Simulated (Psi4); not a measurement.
# A workflow on SiO2 (silicon dioxide molecule)

We compute a structure relaxation (MP2/6-31+G*), then the harmonic vibrations of SiO2 (silicon dioxide molecule). Input form: an ASE script.

The calculation is run with Psi4 1.11.

### Step 1. Starting point

SiO2: 3 atoms, total charge 0, spin state singlet. SMILES: `O=[Si]=O`. All atoms were displaced at random from a relaxed shape. The run starts from this shape.

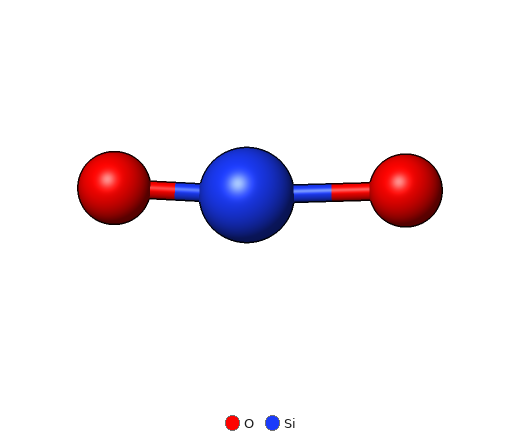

The structure, seen from a chosen angle (oxygen red, silicon blue).

### Step 2. A structure relaxation at MP2/6-31+G(d) (density fitting, density fitting for correlation, Cartesian functions) (run 1)

o2si.sdf reads:

```

     RDKit          3D

  3  2  0  0  0  0  0  0  0  0999 V2000
    0.7796    1.3504    0.5006 O   0  0  0  0  0  0  0  0  0  0  0  0
    0.0030   -0.0320   -0.0397 Si  0  0  0  0  0  4  0  0  0  0  0  0
   -0.7466   -1.1316   -0.4636 O   0  0  0  0  0  0  0  0  0  0  0  0
  2  1  2  0
  3  2  2  0
M  END
$$$$
```

run_ase.py reads:

```python
import numpy as np
from ase.calculators.psi4 import Psi4
from ase.io import read
from ase.optimize import LBFGS

a = read('o2si.sdf')
calc = Psi4(atoms=a, method='mp2', basis='6-31+G*', memory='1600MB', num_threads=1, charge=0, multiplicity=1, label='calc')
calc.psi4.set_options({'freeze_core': 'true'})
a.calc = calc

opt = LBFGS(a)
done = opt.run(fmax=0.01, steps=40)
print('converged:', done)
for s, p in zip(a.symbols, a.positions):
    print(f'{s:2s} {p[0]:12.6f} {p[1]:12.6f} {p[2]:12.6f}')
```

On the command line:

```bash
$ python run_ase.py
```

calc.dat:

```text
[...]
  Running in c1 symmetry.
[...]
  Nuclear repulsion =   88.048772719303429
[...]
  Multiplicity = 1
[...]
  Nalpha       = 15
  Nbeta        = 15
[...]
    Number of basis functions: 61
[...]
   @DF-RHF iter   1:  -438.37415200305668   -9.88661e-01   1.25867e-02 ADIIS/DIIS
[...]
   @DF-RHF iter  14:  -438.62344033412654    0.00000e+00   6.71398e-11 DIIS
[...]
    Orbital Energies [Eh]
    ---------------------
    Doubly Occupied:
       1A    -68.903339     2A    -20.608021     3A    -20.608006
       4A     -6.254774     5A     -4.361873     6A     -4.361873
       7A     -4.358195     8A     -1.325947     9A     -1.299458
      10A     -0.656590    11A     -0.566966    12A     -0.550771
      13A     -0.550771    14A     -0.509544    15A     -0.509544
[...]
  @DF-RHF Final Energy:  -438.62344033412654
   => Energetics <=
    Nuclear Repulsion Energy =             88.0487727193034289
    One-Electron Energy =                -782.4930826559677826
    Two-Electron Energy =                 255.8208696025378117
    Total Energy =                       -438.6234403341265420
[...]
 Multipole Moments:
 ------------------------------------------------------------------------------------
     Multipole            Electronic (a.u.)      Nuclear  (a.u.)        Total (a.u.)
 ------------------------------------------------------------------------------------
 L = 1.  Multiply by 2.5417464519 to convert [e a0] to [Debye]
 Dipole X            :         -0.0005312           -0.0000013           -0.0005325
 Dipole Y            :          0.0004275            0.0000010            0.0004286
 Dipole Z            :          0.0002014            0.0000005            0.0002018
 Magnitude           :                                                    0.0007127
[...]
  -Total Gradient:
     Atom            X                  Y                   Z
    ------   -----------------  -----------------  -----------------
       1       -0.000037832541    -0.000072177160    -0.000028332648
       2        0.000039664999     0.000086016294     0.000034005261
       3       -0.000001832458    -0.000013839134    -0.000005672612
[...]
```

Standard output:

```text
Step     Time          Energy          fmax
LBFGS:    0 hh:mm:ss   -11947.375667       16.908753
LBFGS:    1 hh:mm:ss   -11947.170360       16.850846
LBFGS:    2 hh:mm:ss   -11948.382125        2.796535
LBFGS:    3 hh:mm:ss   -11948.488751        1.181583
LBFGS:    4 hh:mm:ss   -11948.503144        0.433800
LBFGS:    5 hh:mm:ss   -11948.504531        0.140266
LBFGS:    6 hh:mm:ss   -11948.505001        0.150544
LBFGS:    7 hh:mm:ss   -11948.507499        0.153658
LBFGS:    8 hh:mm:ss   -11948.507744        0.045563
LBFGS:    9 hh:mm:ss   -11948.507754        0.005175
converged: True
O      0.778900     1.305582     0.481994
Si     0.011876     0.062364    -0.000854
O     -0.754776    -1.181146    -0.483840
```

It took 15 s on 1 thread of Intel Xeon Platinum 8259CL at 2.50GHz (Skylake/Cascade Lake), shared host; peak memory 0.23 GiB.

Steps, from the record of the run:

```
step  energy from the first frame kept (eV)  largest force (eV/Å)
   0                                 0.0000               16.9088
   1                                 0.2053               16.8508
   2                                -1.0065                2.7965
   3                                -1.1131                1.1816
   4                                -1.1275                0.4338
   5                                -1.1289                0.1403
   6                                -1.1293                0.1505
   7                                -1.1318                0.1537
   8                                -1.1321                0.0456
   9                                -1.1321                0.0052
```

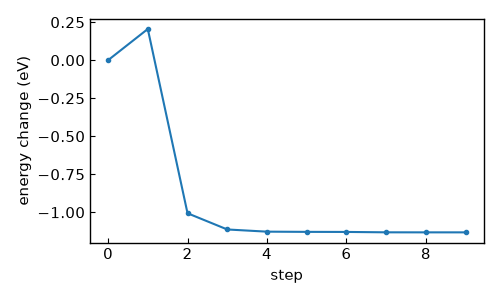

Energy along the run.

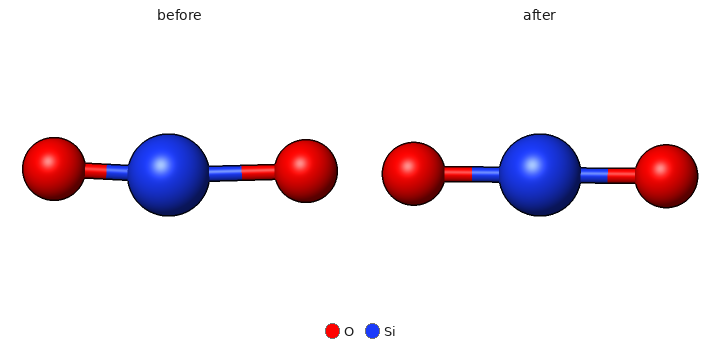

Before and after, at one scale.

After the run. Bond lengths: O1–Si2 1.539 Å, Si2–O3 1.539 Å. Angles: O1–Si2–O3 180.0°.

### Step 3. Vibrational wavenumbers at MP2/6-31+G(d) (density fitting, density fitting for correlation, Cartesian functions) (run 2)

o2si.sdf reads:

```

     RDKit          3D

  3  2  0  0  0  0  0  0  0  0999 V2000
    0.7771    1.2867    0.4742 O   0  0  0  0  0  0  0  0  0  0  0  0
    0.0101    0.0435   -0.0086 Si  0  0  0  0  0  4  0  0  0  0  0  0
   -0.7565   -1.2000   -0.4916 O   0  0  0  0  0  0  0  0  0  0  0  0
  2  1  2  0
  3  2  2  0
M  END
$$$$
```

run_ase.py reads:

```python
import numpy as np
from ase.calculators.psi4 import Psi4
from ase.io import read
from ase.vibrations import Vibrations

mol = read('o2si.sdf')
calc = Psi4(atoms=mol, method='mp2', basis='6-31+G*', memory='1600MB', num_threads=1, charge=0, multiplicity=1, label='o2si')
calc.psi4.set_options({'freeze_core': 'true'})
mol.calc = calc

vib = Vibrations(mol, delta=0.005)
vib.run()
vib.summary()
```

On the command line:

```bash
$ python run_ase.py
```

o2si.dat:

```text
[...]
  Running in c1 symmetry.
[...]
  Nuclear repulsion =   88.095566501892705
[...]
  Multiplicity = 1
[...]
  Nalpha       = 15
  Nbeta        = 15
[...]
    Number of basis functions: 61
[...]
   @DF-RHF iter   1:  -438.37453853412842   -9.87010e-01   1.25854e-02 ADIIS/DIIS
[...]
   @DF-RHF iter  14:  -438.62363167855665   -2.27374e-13   4.70997e-11 DIIS
[...]
    Orbital Energies [Eh]
    ---------------------
    Doubly Occupied:
       1A    -68.903000     2A    -20.607894     3A    -20.607876
       4A     -6.254529     5A     -4.361620     6A     -4.361620
       7A     -4.357971     8A     -1.326174     9A     -1.299617
      10A     -0.656598    11A     -0.567098    12A     -0.550902
      13A     -0.550902    14A     -0.509633    15A     -0.509633
[...]
  @DF-RHF Final Energy:  -438.62363167855665
   => Energetics <=
    Nuclear Repulsion Energy =             88.0955665018927050
    One-Electron Energy =                -782.5882646362732658
    Two-Electron Energy =                 255.8690664558239405
    Total Energy =                       -438.6236316785566487
[...]
 Multipole Moments:
 ------------------------------------------------------------------------------------
     Multipole            Electronic (a.u.)      Nuclear  (a.u.)        Total (a.u.)
 ------------------------------------------------------------------------------------
 L = 1.  Multiply by 2.5417464519 to convert [e a0] to [Debye]
 Dipole X            :         -0.0006448           -0.0000014           -0.0006462
 Dipole Y            :          0.0003196            0.0000011            0.0003206
 Dipole Z            :         -0.0069506           -0.0000172           -0.0069677
 Magnitude           :                                                    0.0070049
[...]
  -Total Gradient:
     Atom            X                  Y                   Z
    ------   -----------------  -----------------  -----------------
       1       -0.000059984608    -0.000108779160     0.000017621560
       2       -0.000767764204    -0.001222349893    -0.000589158801
       3        0.000827748812     0.001331129053     0.000571537241
[...]
```

The script printed:

```text
---------------------
  #    meV     cm^-1
---------------------
  0    0.9i      7.5i
  1    0.8i      6.6i
  2    0.0i      0.0i
  3    0.0i      0.0i
  4    0.0i      0.0i
  5   26.4     212.7
  6   26.4     212.8
  7  118.3     953.9
  8  174.8    1410.3
---------------------
Zero-point energy: 0.173 eV
```

It took 27 s on 1 thread of Intel Xeon Platinum 8259CL at 2.50GHz (Skylake/Cascade Lake), shared host; peak memory 0.26 GiB.

### Step 4. Summary of results

| quantity | value |
| --- | --- |
| run 1, MP2/6-31+G*: total energy at the end | -439.09956 Eh |
| run 1, MP2/6-31+G*: correlation energy (7 core orbitals frozen) | -476.1 mEh |

In words: The optimisation (run 1, MP2/6-31+G*) took 9 steps and changed the energy by -1.132 eV.
